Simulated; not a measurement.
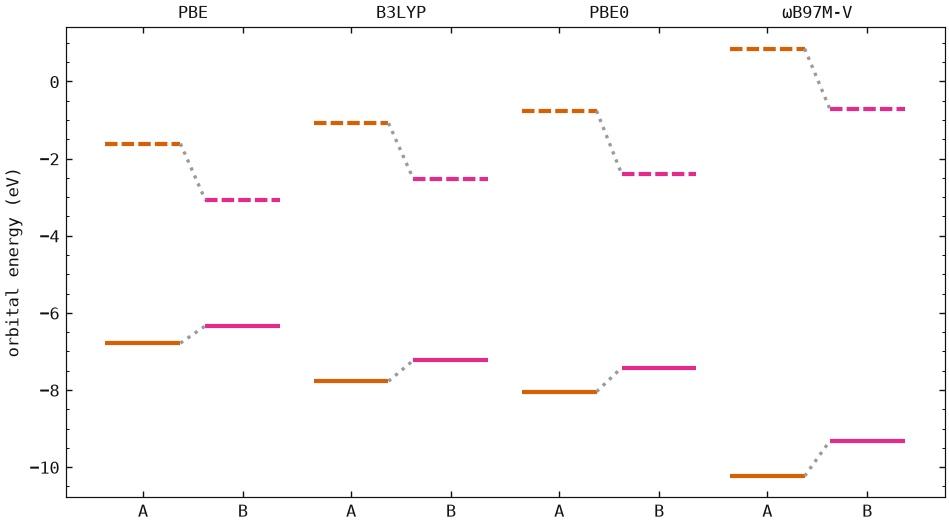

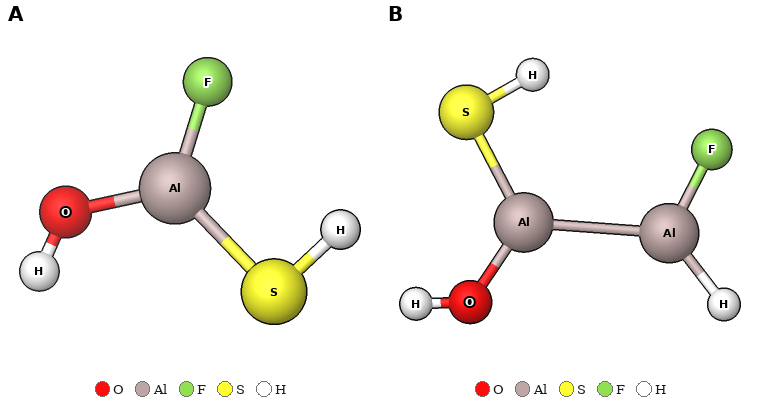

One change: A, AlH₂SOF (SMILES [OH][Al]([F])[SH]), becomes B, Al₂H₃SOF (SMILES [OH][Al]([SH])[AlH][F]). F on Al is replaced by AlHF (bound through Al). HOMO (solid) and LUMO (dashed) computed in def2-TZVPP at PBE0-D4/def2-TZVP geometries, both minima by their frequencies, gas phase. Empty levels above zero depend strongly on the basis.

**What does the change do to HOMO and LUMO?**

PBE: the HOMO rises by 0.45 eV, the LUMO falls by 1.47 eV, and the separation goes from 5.18 to 3.26 eV. B3LYP: the HOMO rises by 0.54 eV, the LUMO falls by 1.46 eV, and the separation goes from 6.69 to 4.69 eV. PBE0: the HOMO rises by 0.62 eV, the LUMO falls by 1.63 eV, and the separation goes from 7.29 to 5.03 eV. ωB97M-V: the HOMO rises by 0.91 eV, the LUMO falls by 1.55 eV, and the separation goes from 11.08 to 8.63 eV.

**Do the functionals agree on the effect?**

They agree on the direction for both levels; the HOMO shift lies between 0.45 and 0.91 eV and the LUMO shift between −1.63 and −1.46 eV, while the separations themselves differ by up to 5.9 eV between functionals.

Caveats: one conformer of each flexible molecule.
